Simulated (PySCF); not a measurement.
C4H10FNSi3 (SMILES F[SiH2]N([SiH3])[SiH]1C=CC=C1)

```yaml
atoms:
  - { symbol: F, position_ang: [2.9310, -1.7902, -1.2917] }
  - { symbol: Si, position_ang: [2.5236, -1.3670, 0.2077] }
  - { symbol: N, position_ang: [1.1968, -0.2651, 0.1281] }
  - { symbol: Si, position_ang: [1.5046, 1.4250, -0.2145] }
  - { symbol: Si, position_ang: [-0.4542, -0.8172, 0.2765] }
  - { symbol: C, position_ang: [-1.5671, -0.4757, -1.2083] }
  - { symbol: C, position_ang: [-2.5627, 0.3281, -0.8211] }
  - { symbol: C, position_ang: [-2.5461, 0.7650, 0.5688] }
  - { symbol: C, position_ang: [-1.5384, 0.3175, 1.3235] }
  - { symbol: H, position_ang: [3.7041, -0.7166, 0.7453] }
  - { symbol: H, position_ang: [2.1164, -2.5992, 0.8525] }
  - { symbol: H, position_ang: [0.2916, 1.9978, -0.7917] }
  - { symbol: H, position_ang: [2.6212, 1.5200, -1.1546] }
  - { symbol: H, position_ang: [1.8515, 2.0766, 1.0538] }
  - { symbol: H, position_ang: [-0.4656, -2.2135, 0.7188] }
  - { symbol: H, position_ang: [-1.4928, -0.8523, -2.2146] }
  - { symbol: H, position_ang: [-3.3561, 0.6700, -1.4725] }
  - { symbol: H, position_ang: [-3.3260, 1.4259, 0.9232] }
  - { symbol: H, position_ang: [-1.4416, 0.5800, 2.3634] }
```

Geometry: GFN2-xTB.

Method: PySCF, PBE0/pcSseg-1, SCF density, gas phase, non-relativistic.

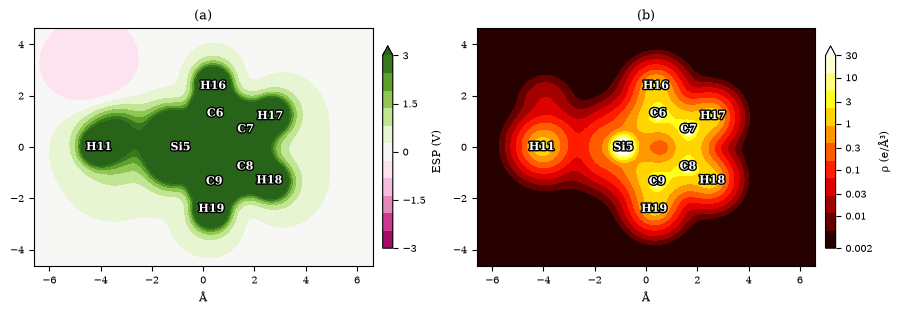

Figure 1. (a) electrostatic potential; (b) electron density on the plane of atoms Si5, C6 and C7.

> What do the fields say about this system?

- The plane passes through Si, C and H nuclei.
- C–C (1.34 Å): ρ at the midpoint is about 2.3 e/Å³.
- C–Si (1.89 Å): the density is about 0.94 e/Å³ at the midpoint.
- C–H (1.08 Å): the density is about 2 e/Å³ at the midpoint.
- C–C (1.46 Å): ρ at the midpoint is about 1.9 e/Å³.
- In this plane, outside the dense part of the molecule, the potential is most negative (−0.8 V) near F1, which lies off the plane.

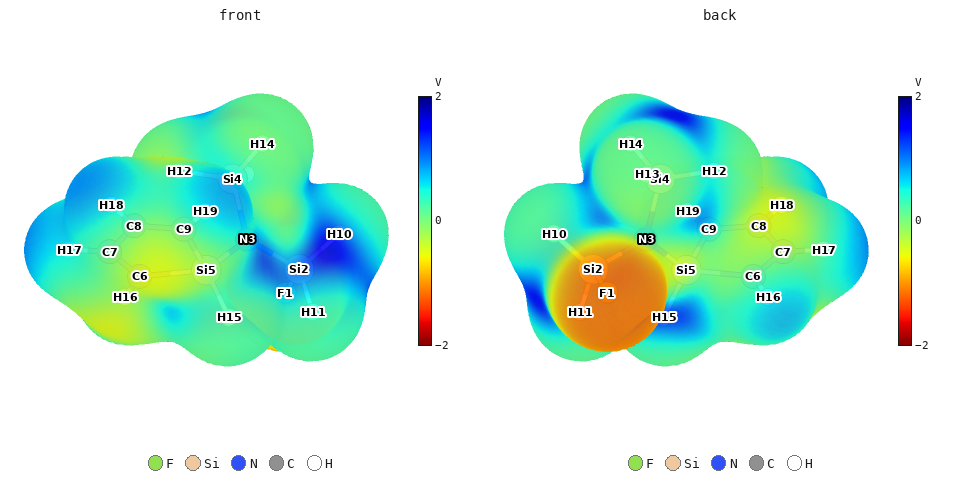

Figure 2. The molecular electrostatic potential painted on the density surface at 0.002 e/bohr³, seen from the front and from behind; the colour scale runs from red (negative) to blue (positive).

> Which sites attract a positive test charge, and which a negative one?

A positive charge is drawn to the negative regions and a negative charge to the positive ones. The most negative region (about −1.2 V) lies over F1, the most positive (about +1.5 V) over Si2 and Si4.

> What dipole moment does the calculation give?

Its dipole moment is 1.82 D.

The PBE0/pcSseg-1 NMR shielding run behind this (19 atoms in its input) took 98 s of wall time on one thread of Arm Neoverse N1, with a peak memory of 0.99 GiB. The host was shared with other jobs, which can slow a run.
